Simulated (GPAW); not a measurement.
# How bonding lowers the inner potential of As

As in the trigonal space group R3̄m, with a = 3.822 Å and c = 10.690 Å. An unrelaxed 10.7 Å thick slab with its faces normal to [001] was run with PBE in GPAW. The curves are averages over planes parallel to the faces: above, the electron density less that of free spherical atoms; below, what this does to the electrostatic potential. Grey lines mark the atomic planes; the vacuum lies on both sides.

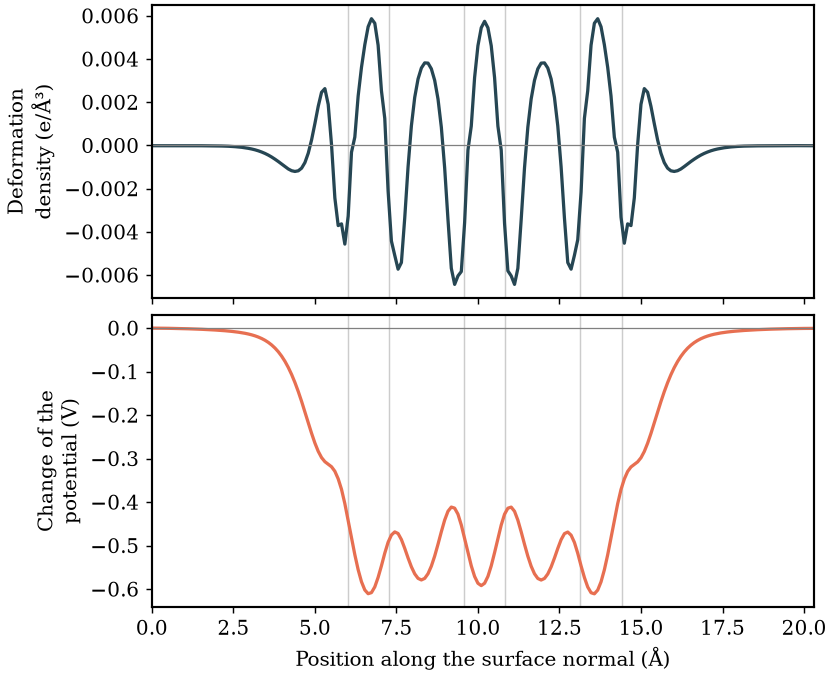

Averaged over the slab the potential changes by −0.50 V. Superposed free atoms alone have a mean inner potential of 15.60 V, so the slab comes to 15.10 V. The inner potential measures how far the electron clouds reach out, and bonding draws them in. An electron wave that passes through is shifted in phase by this potential, which is how electron holography measures it.

Values given without a source come from calculations.

What the underlying runs cost (GPAW, PBE, As, cutoff 450 eV), all on 8 MPI ranks of Arm Neoverse V2, shared host:

| run | atoms | k-mesh | wall time |
| --- | --- | --- | --- |
| SCF and density | 2 | 6×6×6 | 3.3 s |
| slab of the crystal | – | 4×3×1 | 16 s |
